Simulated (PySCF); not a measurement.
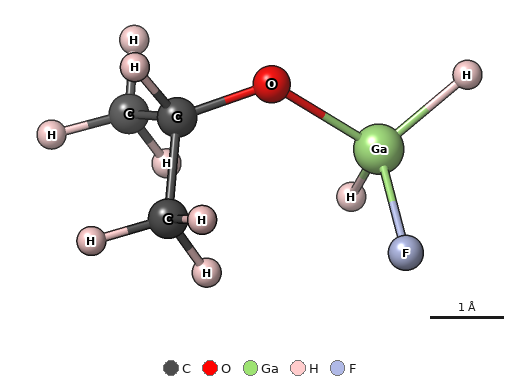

Fig. 1: The structure as given in the input (ball-and-stick view, seen at a tilt). Sticks mark near contacts.

**NMR shielding calculation, with input and output: C3H9FGaO (charge −1)**

System: C3H9FGaO, charge −1.
Method: GIAO PBE0/pcSseg-1 NMR shielding, non-relativistic, gas phase (PySCF 2.14.0).

The geometry comes from this level: PBE0-D3(BJ)/ma-def2-SVP. Figures and captions count atoms from 1; the log counts them from 0 in places.

**The input**
```
{"job": {"kind": "nmr", "xc": "PBE0", "basis": "pcSseg-1", "pop": false}, "charge": -1, "multiplicity": 1}
C     -0.794525     0.291634     1.244960
C     -0.504347    -0.606397     0.037994
C     -0.879937     0.098860    -1.267292
O      0.794447    -1.072900     0.040897
Ga     2.343112    -0.066073    -0.320360
H     -0.546736    -0.243430     2.175544
H     -0.169243     1.198080     1.202515
H     -1.855523     0.596060     1.286289
H     -1.181590    -1.489497     0.129891
H     -0.679227    -0.561835    -2.123840
H     -1.946052     0.388341    -1.278796
H     -0.265451     1.002408    -1.410665
H      2.288337     1.370414     0.402953
H      3.579084    -1.030041    -0.016597
F      2.317640     0.291600    -2.141491
```

The first line tells a small driver script what to run in PySCF; the rest is the geometry in Å.

Hardware: 1 CPU thread, shared host.

Run as:
```bash
OMP_NUM_THREADS=1 python <driver script> task.json out
```

**What the program printed**
```
coarse grid: 55688 points
cycle   1  E = -2218.7163986030  dE = -3.426e-01  |g| = 1.361e+00  |ddm| = 3.288e+00
cycle   2  E = -2218.2099123432  dE =  5.065e-01  |g| = 2.173e+00  |ddm| = 3.408e+00
cycle   3  E = -2218.9544950231  dE = -7.446e-01  |g| = 2.837e-01  |ddm| = 2.691e+00
cycle   4  E = -2218.9671581975  dE = -1.266e-02  |g| = 1.021e-01  |ddm| = 2.804e-01
cycle   5  E = -2218.9685268907  dE = -1.369e-03  |g| = 3.306e-02  |ddm| = 1.012e-01
cycle   6  E = -2218.9686975023  dE = -1.706e-04  |g| = 8.012e-03  |ddm| = 2.755e-02
cycle   7  E = -2218.9687076903  dE = -1.019e-05  |g| = 1.507e-03  |ddm| = 6.979e-03
cycle   8  E = -2218.9687080601  dE = -3.698e-07  |g| = 5.288e-04  |ddm| = 1.762e-03
final grid: 118080 points
cycle   9  E = -2218.9686452534  dE = -5.074e-08  |g| = 6.757e-04  |ddm| = 2.014e-03
cycle  10  E = -2218.9686451827  dE =  7.069e-08  |g| = 9.198e-04  |ddm| = 1.214e-03
cycle  11  E = -2218.9686453454  dE = -1.628e-07  |g| = 1.225e-04  |ddm| = 7.492e-04
cycle  12  E = -2218.9686453480  dE = -2.593e-09  |g| = 9.192e-06  |ddm| = 9.039e-05
cycle  13  E = -2218.9686453480  dE = -5.457e-12  |g| = 5.904e-06  |ddm| = 1.488e-05
```

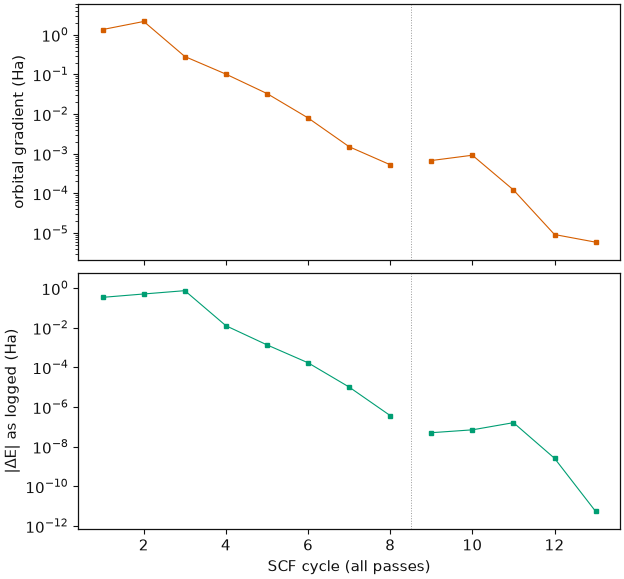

Fig. 2: Convergence of the self-consistent field: orbital gradient and size of the energy change against the SCF cycle. The dotted line marks the change from a coarse to the final integration grid. The first 8 cycles use a coarse grid, the final grid takes over at cycle 9, and the field converges after 13 cycles in all.

```
converged SCF energy = -2218.9686453480

GIAO shielding tensors (ppm)
atom      isotropic    diamagn.    paramagn.     s11        s22        s33       span
  0 C      155.774     250.028     -94.254    134.145    151.186    181.989     47.844
  1 C      114.272     236.889    -122.618     94.158     95.079    153.578     59.419
  2 C      153.045     250.382     -97.337    135.218    144.985    178.931     43.713
  3 O      239.287     401.466    -162.180    171.307    249.566    296.987    125.680
  4 Ga    1539.265    2637.818   -1098.554   1487.554   1530.757   1599.482    111.928
  5 H       30.319      30.687      -0.368     27.109     28.120     35.728      8.619
  6 H       29.542      31.429      -1.887     25.850     30.276     32.500      6.650
  7 H       30.913      31.059      -0.145     26.784     29.165     36.792     10.008
  8 H       27.167      30.057      -2.890     23.429     25.688     32.384      8.955
  9 H       29.737      30.712      -0.975     26.209     28.431     34.572      8.363
 10 H       30.805      31.038      -0.232     26.696     28.888     36.831     10.135
 11 H       29.745      31.780      -2.035     26.664     30.376     32.195      5.531
 12 H       26.635      29.337      -2.702     20.764     23.135     36.007     15.243
 13 H       27.267      28.690      -1.423     21.155     22.392     38.255     17.100
 14 F      382.427     479.641     -97.214    320.144    389.650    437.487    117.343
```

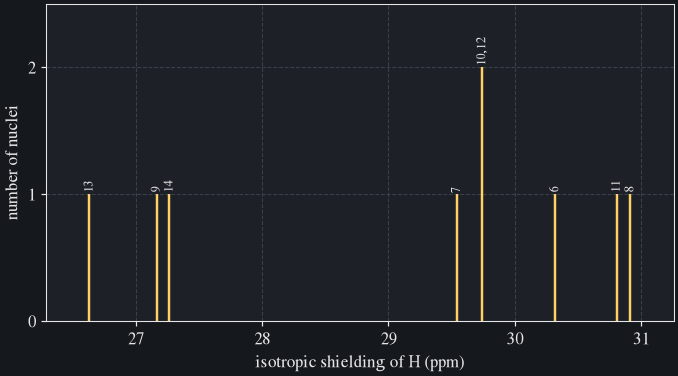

Fig. 3: Isotropic shieldings of the hydrogen nuclei in this fixed geometry, labelled by atom number; shielding grows to the right, so chemical shift grows to the left. The least shielded is H13 (26.6 ppm), the most shielded H8 (30.9 ppm).

**Results in brief**

- outcome: converged
- total energy: −2218.968645 hartree
- HOMO: −2.38 eV
- LUMO: 5.08 eV
- isotropic shielding, C: 114.3 to 155.8 ppm
- isotropic shielding, O: 239.3 ppm
- isotropic shielding, Ga: 1539.3 ppm
- isotropic shielding, H: 26.6 to 30.9 ppm
- isotropic shielding, F: 382.4 ppm
- wall time: 29 s
- peak memory: 1 GiB

Spin–orbit coupling is left out, which matters for the heavy atoms.

Hardware used: one thread of AMD EPYC 7R43. The machine was shared with other jobs.
